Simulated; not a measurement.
# Ti3Pt: one candidate structure

Aim: relax Ti3Pt from this start, TiAl3 (D0_22) type (I4/mmm, No. 139), and see where it ends.

Program: an electronic-structure code. Level of theory: DFT PBE, scalar-relativistic, plane waves, PAW. These are calculated values, not measurements.

## 1. The system as given

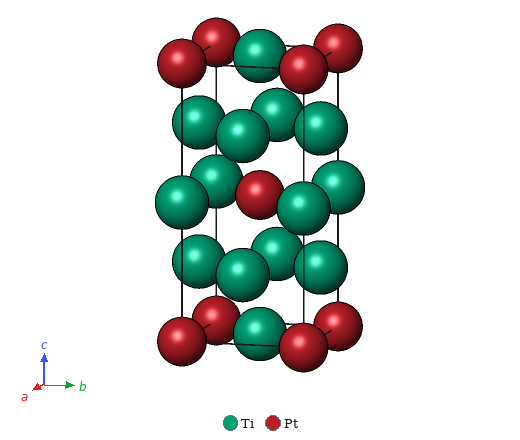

The starting structure, seen slightly off an axis (titanium teal, platinum red). Atoms on the faces are drawn again on the opposite ones. The cell drawn here is the conventional one.

Structure file:

```xyz
4
Lattice="-1.9259 1.9259 4.3021 1.9259 -1.9259 4.3021 1.9259 1.9259 -4.3021" Properties=species:S:1:pos:R:3 pbc="T T T"
Ti    0.0000    0.0000    4.3021
Ti    1.9259    0.0000    2.1511
Ti    0.0000    1.9259    2.1511
Pt    0.0000    0.0000    0.0000
```

## 2. A first look at the start

input.yaml

```yaml
crystal:
  lattice:
    - [-1.9259476087, 1.9259476087, 4.3021167362]
    - [1.9259476087, -1.9259476087, 4.3021167362]
    - [1.9259476087, 1.9259476087, -4.3021167362]
  atoms:
    - { symbol: Ti, position: [0.5, 0.5, 0.0] }
    - { symbol: Ti, position: [0.25, 0.75, 0.5] }
    - { symbol: Ti, position: [0.75, 0.25, 0.5] }
    - { symbol: Pt, position: [0.0, 0.0, 0.0] }
basis:
  ecutwfc: 420
kpoints:
  mp_grid: { grid: [6, 6, 6] }
hamiltonian:
  xc: pbe
scf:
  occupations: { method: gaussian, width: 0.1 }
  lower_state_search: "off"
output:
  forces: true
  stress: true
  eigenvalues: true
```

The run is started by

```sh
> dft run input.yaml --threads 1 --pin off --max-ram 2560MiB --backend cpu --events-out ev --progress --plain --runs-dir out
```

Log, cut to the lines that bear on the results:

```text
[...]
SCF converged after 6 iterations
Free energy (F): -20023.943784 eV
[...]
E sigma→0 (E₀):  -20023.928254 eV
Entropy (-TS):   -0.031059 eV (-7.765 meV/atom)
Fermi energy:    16.437249 eV
[...]
--- Forces (eV/Å), atoms counted from 1 ---
  atom   1  Ti     0.00000000     0.00000000    -0.00000000
  atom   2  Ti     0.00000000     0.00000000     0.00000000
  atom   3  Ti    -0.00000000    -0.00000000     0.00000000
  atom   4  Pt    -0.00000000    -0.00000000     0.00000000
[...]
--- Stress (GPa, compression-positive) ---
        1.752294       0.000000      -0.000000
        0.000000       1.752294      -0.000000
        0.000000       0.000000       6.531176
  P = ⅓ Tr σ = 3.3453 GPa (33.453 kbar)
--- Band table (eV; the first three rows and the last of 30) ---
[...]
```

Run time: 3.9 s. Hardware: 1 thread of Arm Neoverse V1, shared host; peak memory 0.37 GiB.

From the probe: pressure 3.3 GPa, largest force 0.00 eV/Å, gap on this mesh none (metal). By this gap the next run takes a mesh of 16×16×16.

## 3. The relaxation

Changes to input.yaml since step 2:

```diff
@@ -13,3 +13,3 @@
 kpoints:
-  mp_grid: { grid: [6, 6, 6] }
+  mp_grid: { grid: [16, 16, 16] }
 hamiltonian:
@@ -18,3 +18,2 @@
   occupations: { method: gaussian, width: 0.1 }
-  lower_state_search: "off"
 output:
@@ -23 +22,10 @@
   eigenvalues: true
+  write_density: true
+  write_potential: true
+  elf: true
+  volumetric_format: npy
+relax:
+  adjacent_minimum: "off"
+  f_tol: 0.01
+  max_steps: 80
+  cell: { stress_tol: 0.05 }
```

The run is started by

```sh
> dft run input.yaml --threads 1 --pin off --max-ram 2560MiB --backend cpu --events-out ev --progress --plain --runs-dir out
```

Log:

```text
Warning: RAYON_NUM_THREADS=1 ignored (pool sized by the plan → 1); use --threads N
Engine: dft, aarch64-unknown-linux-gnu
Pseudopotentials: kind: paw
Pseudopotential: Ti, paw, valence charge 12, recommended cutoff 420 eV (normal), Ti.paw
Pseudopotential: Pt, paw, valence charge 18, recommended cutoff 420 eV (normal), Pt.paw
Functional definition: PBE
  parameter kappa = 0.804
  parameter beta = 0.06672455060314922
  exchange = pbe_x(kappa = kappa, mu = beta*pi^2/3)
  correlation = pbe_c(beta = beta)
Crystal: 4 atoms, lattice volume = 63.831 Å³
Basis set: ecut = 420 eV, 1299 PW (Γ), exchange–correlation on 72×72×72 points (8 copies of the dense FFT grid, shifted against one another)
Bands: 33, of which v1, the nominal top of the filled ones, is band 27 counted from 1 (26 counted from 0)
Symmetry: 16 space group operations
Space group: I4/mmm (ITA 139), of the structure as read, at distance tolerance 4.0e-5 Å
k-points: 349 of 4096
Non-local potential: Ti, projectors of the file, l = 0: 3, l = 1: 2, l = 2: 3, l = 3: 1
Non-local potential: Pt, projectors of the file, l = 0: 3, l = 1: 2, l = 2: 2, l = 3: 1
PAW form: soft (Blöchl's): semilocal exchange-correlation on the pseudo side does not see the compensation charge
PAW one-centre angular grid: Ti, 590 points (default); XC on 64 Gauss nodes
PAW one-centre angular grid: Pt, 590 points (default); XC on 64 Gauss nodes
Initial density: superposition of atomic densities (neutral atoms: chi_scale 0, normalization atom), corrected by the library's trained network
Initial wavefunctions: pseudopotential atomic-orbital guess
Functional: x = pbe(κ = 0.804, μ = 0.2195149727645171), c = pbe(β = 0.06672455060314922)
SCF iter   1: F=—  HF=-20023.929552 eV  |F-HF|=—  |Δ(HF+E_count)|=         —  Δρ=1.08e-2  dr2=1.40e-1  ethr=1.77e-3  ⟨swp⟩=3.9  Hψ=36102  notcnv=0
preconditioner: auto → Kerker (q_TF=auto, 2.653 Å⁻¹)  [metal: Δε(μ)=0.003 eV  Ē_g=3.992 eV  σ=0.100 eV  W_gap=0.02  n_scr=14 (ndim 8)  ℏωp=21.8 eV  f_vac=0.000  D(μ)=6.38/eV (n_scr^D=76)]
SCF iter   2: F=—  HF=-20023.922139 eV  |F-HF|=—  |Δ(HF+E_count)|=   7.41e-3  Δρ=4.80e-3  dr2=2.61e-2  ethr=2.59e-4  ⟨swp⟩=1.0  Hψ=14309  notcnv=0
SCF iter   3: F=—  HF=-20023.920663 eV  |F-HF|=—  |Δ(HF+E_count)|=   1.48e-3  Δρ=8.87e-4  dr2=2.40e-4  ethr=4.83e-5  ⟨swp⟩=1.7  Hψ=11861  notcnv=0
SCF iter   4: F=—  HF=-20023.920714 eV  |F-HF|=—  |Δ(HF+E_count)|=   5.07e-5  Δρ=1.54e-4  dr2=1.47e-5  ethr=4.45e-7  ⟨swp⟩=2.5  Hψ=17064  notcnv=0
SCF iter   5: F=—  HF=-20023.920716 eV  |F-HF|=—  |Δ(HF+E_count)|=   1.93e-6  Δρ=4.59e-5  dr2=1.40e-6  ethr=2.73e-8  ⟨swp⟩=2.2  Hψ=14940  notcnv=0
SCF iter   6: F=-20023.920716 eV  HF=-20023.920716 eV  |F-HF|=3.20e-8  |Δ(HF+E_count)|=   1.46e-7  Δρ=1.11e-5  dr2=6.66e-8  ethr=1.85e-10  ⟨swp⟩=7.8  Hψ=73759  notcnv=0
SCF 1 converged in 6 iterations: F = -20023.920716 eV  dr2 = 6.66e-8
relax step   1: F+E_penalty+E_count = -20023.92071569 eV  Δ(F+E_penalty+E_count) = +0.000e0 eV  max|allowed force component| = 2.255e-17 eV/Å  Δτ_max = 0.0000 Å  P = +3.372 GPa  Ω = 63.831 Å³  (6 SCF iters, dr2 threshold 1.00e-7 eV, accepted)
Crystal: 4 atoms, lattice volume = 67.284 Å³
Basis set: ecut = 420 eV, 1331 PW (Γ), exchange–correlation on 72×72×72 points (8 copies of the dense FFT grid, shifted against one another)
Initial density: handed on by an earlier stage of this run
Initial wavefunctions: those handed on with the density
iter 1 solved again at ethr=5.15e-4 eV; its pass at ethr=3.10e-3 eV (dr2=2.78e-1 eV) is discarded
SCF iter   1: F=—  HF=-20023.975107 eV  |F-HF|=—  |Δ(HF+E_count)|=         —  Δρ=1.44e-2  dr2=2.81e-1  ethr=5.15e-4  ⟨swp⟩=1.0  Hψ=62130  notcnv=0
preconditioner: auto → Kerker (q_TF=auto, 2.630 Å⁻¹)  [metal: Δε(μ)=0.002 eV  Ē_g=3.924 eV  σ=0.100 eV  W_gap=0.01  n_scr=14 (ndim 8)  ℏωp=21.2 eV  f_vac=0.000  D(μ)=6.12/eV (n_scr^D=76)]
SCF iter   2: F=—  HF=-20023.941743 eV  |F-HF|=—  |Δ(HF+E_count)|=   3.34e-2  Δρ=6.11e-3  dr2=5.18e-2  ethr=5.15e-4  ⟨swp⟩=1.7  Hψ=13179  notcnv=0
SCF iter   3: F=—  HF=-20023.934788 eV  |F-HF|=—  |Δ(HF+E_count)|=   6.96e-3  Δρ=1.51e-3  dr2=1.25e-3  ethr=9.60e-5  ⟨swp⟩=2.0  Hψ=13753  notcnv=0
SCF iter   4: F=—  HF=-20023.934618 eV  |F-HF|=—  |Δ(HF+E_count)|=   1.70e-4  Δρ=2.82e-4  dr2=8.69e-5  ethr=2.32e-6  ⟨swp⟩=2.0  Hψ=20075  notcnv=0
SCF iter   5: F=—  HF=-20023.934614 eV  |F-HF|=—  |Δ(HF+E_count)|=   3.99e-6  Δρ=8.27e-5  dr2=6.89e-6  ethr=1.61e-7  ⟨swp⟩=2.0  Hψ=14884  notcnv=0
SCF iter   6: F=-20023.934613 eV  HF=-20023.934613 eV  |F-HF|=1.58e-7  |Δ(HF+E_count)|=   8.95e-7  Δρ=1.66e-5  dr2=2.30e-7  ethr=7.41e-10  ⟨swp⟩=8.1  Hψ=79220  notcnv=0
the search or the solves at the SCF's close seem to have found levels that the self-consistency loop had missed (the run counts 1). By its estimate they hold under 1e-12 electrons; where the run keeps them, the occupations were computed again with them
SCF 2 converged in 6 iterations: F = -20023.934613 eV  dr2 = 2.30e-7
relax step   2: F+E_penalty+E_count = -20023.93461253 eV  Δ(F+E_penalty+E_count) = -1.390e-2 eV  max|allowed force component| = 1.561e-17 eV/Å  Δτ_max = 0.0000 Å  P = -4.487 GPa  Ω = 67.284 Å³  energy of the carried Pulay correction = -7.279e-4 eV  (6 SCF iters, dr2 threshold 4.00e-7 eV, accepted)
Crystal: 4 atoms, lattice volume = 65.646 Å³
Basis set: ecut = 420 eV, 1315 PW (Γ), exchange–correlation on 72×72×72 points (8 copies of the dense FFT grid, shifted against one another)
iter 1 solved again at ethr=1.51e-4 eV; its pass at ethr=3.10e-3 eV (dr2=8.16e-2 eV) is discarded
SCF iter   1: F=—  HF=-20023.971085 eV  |F-HF|=—  |Δ(HF+E_count)|=         —  Δρ=7.08e-3  dr2=7.73e-2  ethr=1.51e-4  ⟨swp⟩=1.0  Hψ=59692  notcnv=0
preconditioner: auto → Kerker (q_TF=auto, 2.641 Å⁻¹)  [metal: Δε(μ)=0.003 eV  Ē_g=3.841 eV  σ=0.100 eV  W_gap=0.01  n_scr=14 (ndim 8)  ℏωp=21.5 eV  f_vac=0.000  D(μ)=5.57/eV (n_scr^D=76)]
SCF iter   2: F=—  HF=-20023.963108 eV  |F-HF|=—  |Δ(HF+E_count)|=   7.98e-3  Δρ=2.94e-3  dr2=1.48e-2  ethr=1.43e-4  ⟨swp⟩=1.3  Hψ=11634  notcnv=0
SCF iter   3: F=—  HF=-20023.961157 eV  |F-HF|=—  |Δ(HF+E_count)|=   1.95e-3  Δρ=6.88e-4  dr2=4.13e-4  ethr=2.74e-5  ⟨swp⟩=2.0  Hψ=13043  notcnv=0
SCF iter   4: F=—  HF=-20023.961074 eV  |F-HF|=—  |Δ(HF+E_count)|=   8.32e-5  Δρ=1.02e-4  dr2=5.98e-6  ethr=7.65e-7  ⟨swp⟩=2.0  Hψ=19372  notcnv=0
SCF iter   5: F=—  HF=-20023.961077 eV  |F-HF|=—  |Δ(HF+E_count)|=   3.07e-6  Δρ=2.63e-5  dr2=5.78e-7  ethr=1.11e-8  ⟨swp⟩=2.7  Hψ=20506  notcnv=0
SCF iter   6: F=-20023.961077 eV  HF=-20023.961077 eV  |F-HF|=9.80e-9  |Δ(HF+E_count)|=   9.23e-8  Δρ=6.26e-6  dr2=2.33e-8  ethr=7.41e-10  ⟨swp⟩=9.4  Hψ=74361  notcnv=0
SCF 3 converged in 6 iterations: F = -20023.961077 eV  dr2 = 2.33e-8
relax step   3: F+E_penalty+E_count = -20023.96107708 eV  Δ(F+E_penalty+E_count) = -2.646e-2 eV  max|allowed force component| = 2.168e-17 eV/Å  Δτ_max = 0.0000 Å  P = -1.082 GPa  Ω = 65.646 Å³  energy of the carried Pulay correction = -3.862e-4 eV  (6 SCF iters, dr2 threshold 4.00e-7 eV, accepted)
[... 12 lines left out ...]
relax step   4: F+E_penalty+E_count = -20023.96469570 eV  Δ(F+E_penalty+E_count) = -3.619e-3 eV  max|allowed force component| = 1.388e-17 eV/Å  Δτ_max = 0.0000 Å  P = -0.230 GPa  Ω = 65.261 Å³  energy of the carried Pulay correction = -3.038e-4 eV  (6 SCF iters, dr2 threshold 4.00e-7 eV, accepted)
[... 12 lines left out ...]
relax step   5: F+E_penalty+E_count = -20023.96593433 eV  Δ(F+E_penalty+E_count) = -1.239e-3 eV  max|allowed force component| = 3.469e-18 eV/Å  Δτ_max = 0.0000 Å  P = +0.041 GPa  Ω = 65.141 Å³  energy of the carried Pulay correction = -2.772e-4 eV  (6 SCF iters, dr2 threshold 4.00e-7 eV, accepted)
[... 12 lines left out ...]
relax step   6: F+E_penalty+E_count = -20023.96593344 eV  Δ(F+E_penalty+E_count) = +8.854e-7 eV  max|allowed force component| = 1.388e-17 eV/Å  Δτ_max = 0.0000 Å  P = +0.001 GPa  Ω = 65.159 Å³  energy of the carried Pulay correction = -2.809e-4 eV  (6 SCF iters, accepted)
Initial wavefunctions: pseudopotential atomic-orbital guess (no wavefunctions were taken with the density)
iter 1 solved again at ethr=6.37e-8 eV; its pass at ethr=3.10e-3 eV (dr2=3.44e-5 eV) is discarded
SCF iter   1: F=—  HF=-20023.966157 eV  |F-HF|=—  |Δ(HF+E_count)|=         —  Δρ=2.32e-4  dr2=9.62e-7  ethr=6.37e-8  ⟨swp⟩=3.0  Hψ=64151  notcnv=0
preconditioner: auto → Kerker (q_TF=auto, 2.644 Å⁻¹)  [metal: Δε(μ)=0.003 eV  Ē_g=3.942 eV  σ=0.100 eV  W_gap=0.02  n_scr=14 (ndim 8)  ℏωp=21.6 eV  f_vac=0.000  D(μ)=5.51/eV (n_scr^D=76)]
SCF iter   2: F=—  HF=-20023.966220 eV  |F-HF|=—  |Δ(HF+E_count)|=   6.35e-5  Δρ=1.18e-4  dr2=2.43e-7  ethr=1.78e-9  ⟨swp⟩=1.0  Hψ=11542  notcnv=0
SCF iter   3: F=—  HF=-20023.966242 eV  |F-HF|=—  |Δ(HF+E_count)|=   2.15e-5  Δρ=2.43e-6  dr2=6.51e-10  ethr=4.50e-10  ⟨swp⟩=2.5  Hψ=17343  notcnv=0
SCF iter   4: F=—  HF=-20023.966242 eV  |F-HF|=—  |Δ(HF+E_count)|=   5.65e-9  Δρ=4.29e-7  dr2=8.44e-11  ethr=1.21e-12  ⟨swp⟩=2.0  Hψ=20082  notcnv=0
iter 5 did not close the SCF: its close was put off for the readings that it lacked (scf_convergence_deferred on its scf_iter line)
SCF iter   5: F=-20023.966242 eV  HF=-20023.966242 eV  |F-HF|=0.00e0  |Δ(HF+E_count)|=  1.82e-11  Δρ=9.78e-8  dr2=6.52e-12  ethr=1.00e-12  ⟨swp⟩=1.0  Hψ=11517  notcnv=0
iter 6 did not close the SCF: its close was put off for the readings that it lacked (scf_convergence_deferred on its scf_iter line)
SCF iter   6: F=-20023.966242 eV  HF=-20023.966242 eV  |F-HF|=0.00e0  |Δ(HF+E_count)|=    0.00e0  Δρ=2.25e-8  dr2=3.31e-13  ethr=1.00e-12  ⟨swp⟩=1.0  Hψ=11517  notcnv=0
iter 7 did not close the SCF: its close was put off for the readings that it lacked (scf_convergence_deferred on its scf_iter line)
SCF iter   7: F=-20023.966242 eV  HF=-20023.966242 eV  |F-HF|=7.28e-12  |Δ(HF+E_count)|=  7.28e-12  Δρ=6.12e-9  dr2=2.32e-14  ethr=1.00e-12  ⟨swp⟩=1.0  Hψ=11517  notcnv=0
iter 8 did not close the SCF: its close was put off for the readings that it lacked (scf_convergence_deferred on its scf_iter line)
SCF iter   8: F=-20023.966242 eV  HF=-20023.966242 eV  |F-HF|=7.28e-12  |Δ(HF+E_count)|=  7.28e-12  Δρ=1.12e-9  dr2=5.58e-16  ethr=1.00e-12  ⟨swp⟩=1.0  Hψ=11517  notcnv=0
SCF iter   9: F=-20023.966242 eV  HF=-20023.966242 eV  |F-HF|=1.46e-11  |Δ(HF+E_count)|=  7.28e-12  Δρ=3.66e-10  dr2=9.62e-17  ethr=1.00e-12  ⟨swp⟩=2.0  Hψ=26504  notcnv=0
SCF 7 converged in 9 iterations: F = -20023.966242 eV  dr2 = 9.62e-17
relax step   7: F+E_penalty+E_count = -20023.96624192 eV  Δ(F+E_penalty+E_count) = -3.085e-4 eV  max|allowed force component| = 1.388e-17 eV/Å  Δτ_max = 0.0000 Å  P = +0.006 GPa  Ω = 65.159 Å³  stress off target by 1.52e-2 GPa  SCF on the basis re-selected at this cell (its energy is not comparable with the rows above)  (9 SCF iters)
basis re-selected at this cell: Δ(F+E_penalty+E_count) = -3.085e-4 eV, ΔP = +0.005 GPa vs the last step (what re-selecting the basis moved, of the pressure what is left beyond the Pulay correction that the steps carried, after the strain that the cell walked since its last selection, with what the two solves' SCF thresholds leave and, on support functions, any second-order correction that the steps lacked; it is no measure of the basis error at this ecutwfc). This SCF's stress stands 1.52e-2 GPa from its target on what of the cell is left free (relax.cell.stress_tol is 5.00e-2 GPa) and its largest allowed force component is 1.39e-17 eV/Å (relax.f_tol is 1.00e-2 eV/Å): within both
SCF converged after 9 iterations
Free energy (F): -20023.966242 eV
Harris-Foulkes:  -20023.966242 eV  (|F-HF|=1.46e-11)
Internal energy: -20023.938671 eV  (E = F + TS)
E sigma→0 (E₀):  -20023.952456 eV
Entropy (-TS):   -0.027571 eV (-6.893 meV/atom)
Fermi energy:    16.069378 eV
--- Per-component energies (eV) ---
  E_band       = -637.113462
  E_kinetic    = 1456.629011
  E_local      = -4090.142008  (includes V_loc(G=0)·N_el)
  E_nonlocal   = 221.433230
  E_hartree    = 1623.980956
  E_xc         = -556.233199
  E_vxc        = -671.385780  (∫ρ·V_xc dr)
  E_paw        = -12596.486937  (= ΣΔE_a)
  E_vpaw       = -801.610369  (= ΣTr[D̂ρ^β])
  E_aug_tail   = 0.000542  (compensation charges beyond the density's cutoff)
  E_ewald      = -6083.120266
  E_smearing   = -0.027571  (= −TS)
  E_closure    = -0.000000  (closes the sum)
  Σ components = -20023.966242   (vs F -20023.966242, Δ=0.00e0)
--- Forces (eV/Å), atoms counted from 1 ---
  atom   1  Ti    -0.00000000     0.00000000    -0.00000000
  atom   2  Ti    -0.00000000    -0.00000000    -0.00000000
  atom   3  Ti     0.00000000    -0.00000000     0.00000000
  atom   4  Pt     0.00000000     0.00000000     0.00000000
  max |Σ_I F_I| component: 3.12e-17 eV/Å
--- Stress (GPa, compression-positive) ---
        0.001032       0.000000       0.000000
        0.000000       0.001032       0.000000
        0.000000       0.000000       0.015231
  P = ⅓ Tr σ = 0.0058 GPa (0.058 kbar)
--- Band table (eV; the first three rows and the last of 349) ---
  k-point 0: bands = ["-82.6867", "-40.7620", "-40.4458", "-40.2648", "-36.8808", "-36.8808", "-36.8440", "-17.1135", "-17.0452", "-17.0452", "-16.9202", "-16.9202", "-16.6052", "-16.6002", "-16.3173", "-16.3173", "8.7069", "11.3517", "11.4968", "11.8140", "12.5912", "12.5912", "14.0229", "15.3146", "15.4790", "15.7120", "15.7120", "16.9123", "16.9123", "16.9987", "17.6336", "18.0604", "18.1628"]
  k-point 1: bands = ["-82.6867", "-40.7618", "-40.4426", "-40.2684", "-36.8809", "-36.8805", "-36.8440", "-17.1126", "-17.0483", "-17.0475", "-16.9208", "-16.8959", "-16.6056", "-16.6012", "-16.3450", "-16.3151", "8.8087", "11.4159", "11.5545", "11.8607", "12.5468", "12.6067", "14.0912", "15.1246", "15.5341", "15.7663", "15.7907", "16.6784", "16.8866", "16.9956", "17.6889", "17.9909", "18.2048"]
  k-point 2: bands = ["-82.6867", "-40.7611", "-40.4333", "-40.2785", "-36.8815", "-36.8798", "-36.8439", "-17.1115", "-17.0571", "-17.0533", "-16.9205", "-16.8263", "-16.6066", "-16.6046", "-16.4235", "-16.3089", "9.1044", "11.6037", "11.6940", "12.0090", "12.4208", "12.6384", "14.2901", "14.7399", "15.6972", "15.8496", "15.9190", "16.3191", "16.8183", "16.8382", "17.7868", "17.8065", "18.2550"]
  k-point 348: bands = ["-82.6867", "-40.7540", "-40.4554", "-40.2649", "-36.8808", "-36.8808", "-36.8420", "-17.0990", "-17.0990", "-16.9527", "-16.8593", "-16.8593", "-16.7749", "-16.6014", "-16.3223", "-16.3223", "9.9593", "11.0000", "11.8116", "11.9375", "12.0279", "12.0684", "12.0684", "14.3982", "15.2318", "16.3512", "16.5911", "16.5911", "17.7533", "18.6422", "18.6422", "18.6517", "19.1730"]
--- Relaxed structure (6 steps of the walk, 6 accepted, 1 SCFs on fresh bases) ---
  F+E_penalty+E_count = -20023.96624192 eV   max|allowed force component| = 1.388e-17 eV/Å   (the final SCF, on the basis selected at the relaxed cell)
  cell:  # Å, volume = 65.1588 Å³
    - [-1.907167337005213, 1.907167337005213, 4.478532659490656]
    - [1.907167337005213, -1.907167337005213, 4.478532659490656]
    - [1.907167337005213, 1.907167337005213, -4.478532659490656]
  atoms:
    - { symbol: Ti, position: [0.5000000000000001, 0.5000000000000001, -6.1742724737111055e-34] }
    - { symbol: Ti, position: [0.25, 0.75, 0.49999999999999994] }
    - { symbol: Ti, position: [0.75, 0.25, 0.49999999999999994] }
    - { symbol: Pt, position: [-1.2089278654357456e-34, -7.568244538828896e-34, -6.203068106479314e-34] }
```

Wall time 5.3 min (1 thread of Arm Neoverse V1, shared host); peak memory 0.81 GiB.

Step by step:

```
step  energy from step 1 (eV/cell)  largest force component (eV/Å)  pressure (GPa)  volume (Å³)
   1                        0.0000                          0.0000            3.37        63.83
   2                       -0.0139                          0.0000           -4.49        67.28
   3                       -0.0404                          0.0000           -1.08        65.65
   4                       -0.0440                          0.0000           -0.23        65.26
   5                       -0.0452                          0.0000            0.04        65.14
   6                       -0.0452                          0.0000            0.00        65.16
   7                       -0.0455                          0.0000            0.01        65.16
```

Step 1 is the start. Step 7 repeats the geometry before it on a plane-wave basis chosen anew for that cell, so its energy need not be comparable with the rows above.

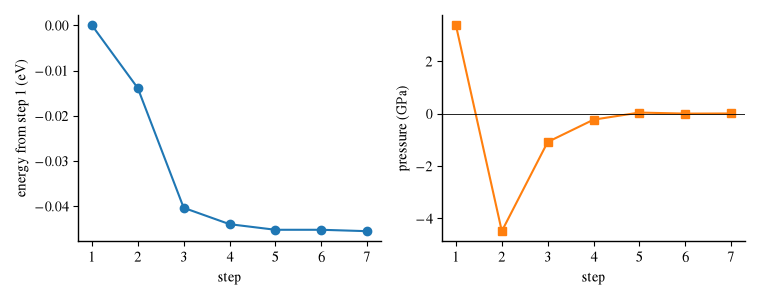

Energy and pressure along the relaxation.

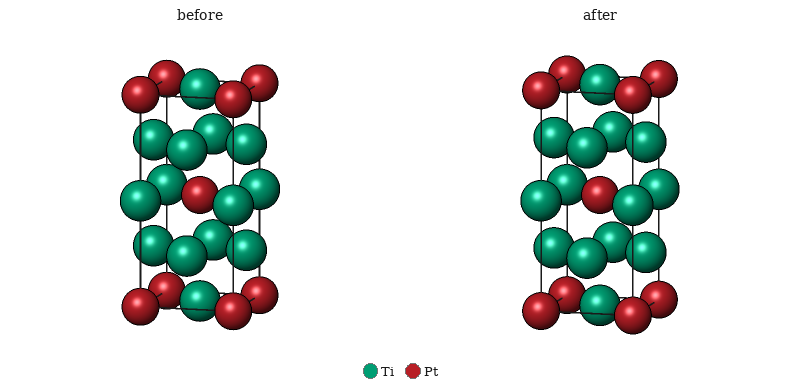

Before and after, at one scale.

Lengths and angles in the start's conventional setting:

|  | before | after | change |
| --- | --- | --- | --- |
| a (Å) | 3.852 | 3.814 | -1.0 % |
| b (Å) | 3.852 | 3.814 | -1.0 % |
| c (Å) | 8.604 | 8.957 | +4.1 % |
| volume (Å³/atom) | 15.96 | 16.29 | +2.1 % |
| shortest distance (Å) | 2.724 | 2.697 | -1.0 % |
| space group (0.01 Å) | I4/mmm | I4/mmm | same |

The run keeps the 16 symmetry operations of the start, so it could not have lowered the symmetry.

Axes a, b and c in the maps are those of this run's conventional cell (a, b, c = 3.814, 3.814, 8.957 Å).

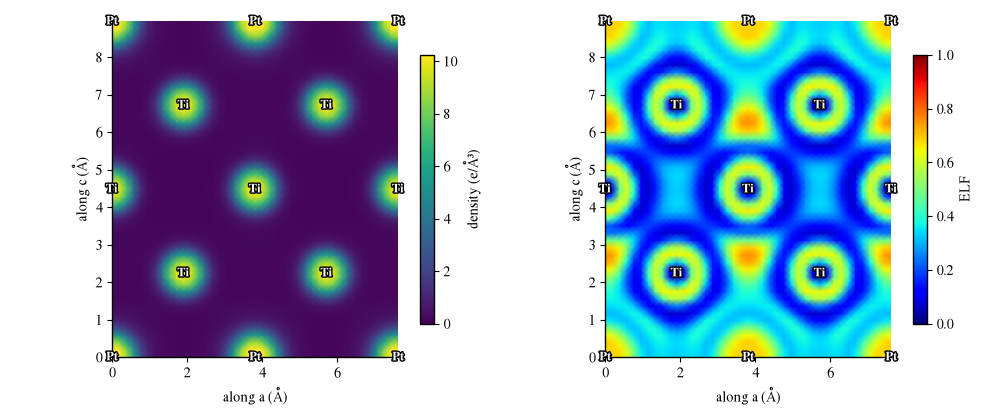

Density (left) and ELF (right) in a lattice plane of the grid's cell (edges 3.81 and 8.96 Å, at 0.000 of the third edge), which holds Ti and Pt. Only atoms in the plane are labelled; the density scale stops at 10.24 e/Å³. Both are smooth fields of the valence electrons: close to the nuclei they are not physical.

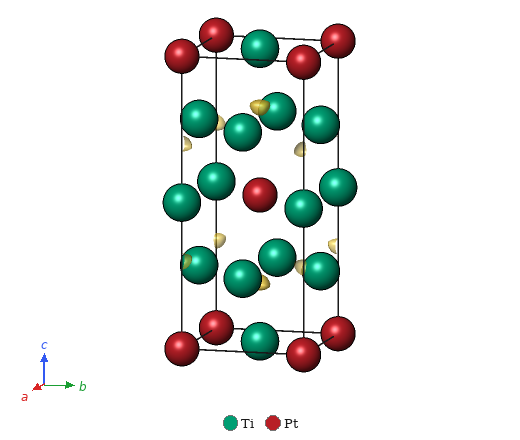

Surface of ELF = 0.70, drawn in one cell.

Maxima of ELF outside the ion cores: 0.76 between the atoms, 1.8 Å from Ti.

[end of part 1 of 2]
